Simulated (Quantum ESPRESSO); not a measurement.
# The band structure of WTe₂

A single layer of WTe₂ with a hexagonal cell, 3.6 Å from its lowest to its highest nuclei, a = 3.563 Å in the plane. The bands below were calculated in Quantum ESPRESSO with the PBE functional (a plane-wave cutoff of 1197 eV). Dots are the computed points. Zero is the top of the valence band.

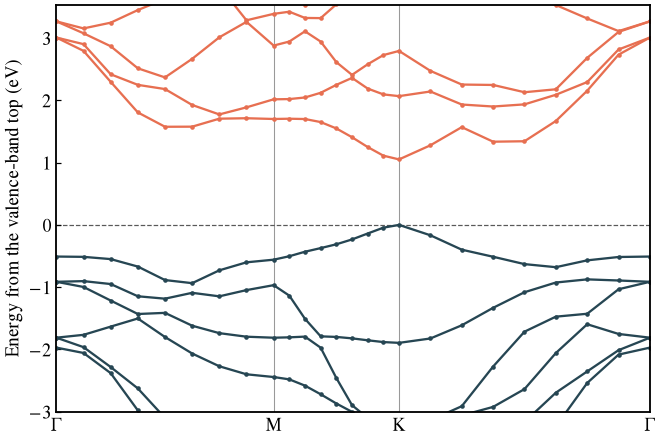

## Exercises

1. Where on the path does the valence band peak?
2. Where does the lowest empty state lie?
3. Is the gap on this path direct, and how large is it?

## Answers

1. At K.
2. At K.
3. Direct, 1.05 eV.

PBE as a rule gives too small a gap, so the measured one is probably larger. Spin–orbit coupling is left out.

Measured cost of this study's runs, whether or not they are used above (Quantum ESPRESSO's pw.x, PBE, Te2W, 3 atoms, cutoff 88 Ry), all on 4 MPI ranks of Intel Xeon Platinum 8259CL at 2.50GHz (Skylake/Cascade Lake), shared host:

| run | k-mesh | wall time |
| --- | --- | --- |
| SCF | 12×12×1 | 1.9 min |
| bands at fixed density | – | 32 s |

Each time is that of one step. Some steps read the files of earlier runs, which need not all be listed here.

[This study's Quantum ESPRESSO runs used version 7.5.]
